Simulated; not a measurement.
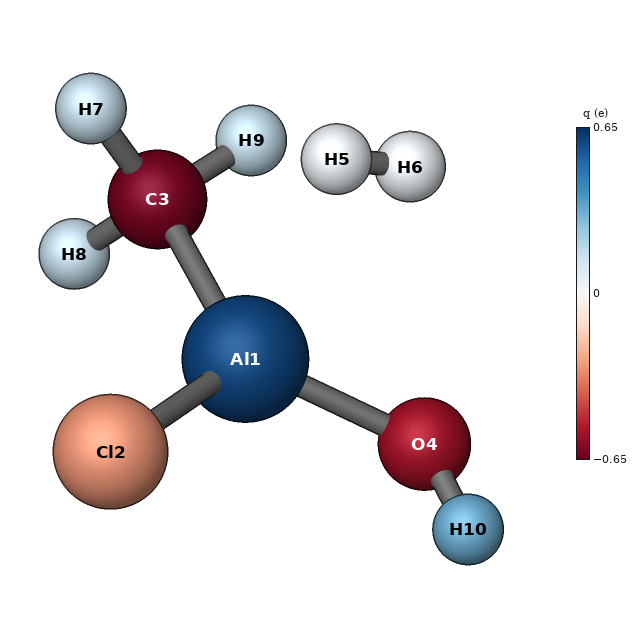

Atoms are coloured by their Mulliken charges. Computed geometry: PBE0-D4/def2-TZVP optimisation. Properties computed with RKS PBE0-D4/def2-TZVP.

Give the Mulliken charges atom by atom.

| atom | value (e) |
| --- | --- |
| Al1 | 0.59 |
| Cl2 | −0.29 |
| C3 | −0.62 |
| O4 | −0.54 |
| H5 | 0.04 |
| H6 | 0.04 |
| H7 | 0.15 |
| H8 | 0.15 |
| H9 | 0.15 |
| H10 | 0.32 |

Mulliken values depend strongly on the basis set and can even reverse the polarity of a bond.

Cost: the PBE0-D4/def2-TZVP vibrational analysis behind this (10 atoms in its input) took 1.7 min on 4 threads of Arm Neoverse V1. The host was shared, and the program was a development build.
